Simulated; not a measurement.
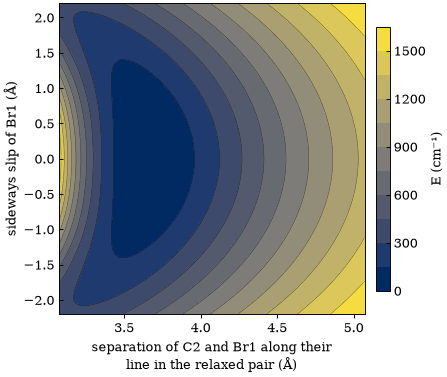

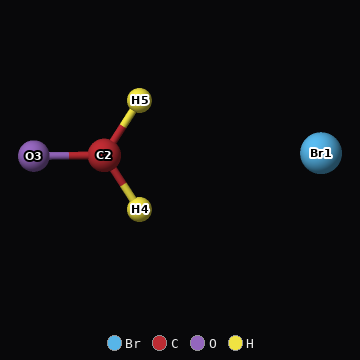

Energy landscape of the pair Br···CH₂O, charge −1. 
- The first coordinate is: separation of C2 and Br1 along their line in the relaxed pair; the second: sideways slip of Br1.
- Nothing is relaxed (both partners rigid).
- The scan uses a 13 × 13 grid; 91 points were computed and 78 follow by symmetry.
- Points are written as (first, second).
- Energies: cm⁻¹, counted from the lowest grid point.
- The calculation used RHF/def2-SVPD.

The picture shows filled contours. Between grid points the surface is interpolated. The second picture is the structure at the lowest point.

Where are the wells?

Answer. The lowest grid point is at (3.658 Å, 0.00 Å). No other kind of well shows on this grid. The highest grid point, (5.071 Å, −2.20 Å), lies 1642 cm⁻¹ above the lowest. Round the minimum the two coordinates are nearly uncoupled.

Time for the 91 points that were run: 10 min on 1 thread of Arm Neoverse V1 (shared host).
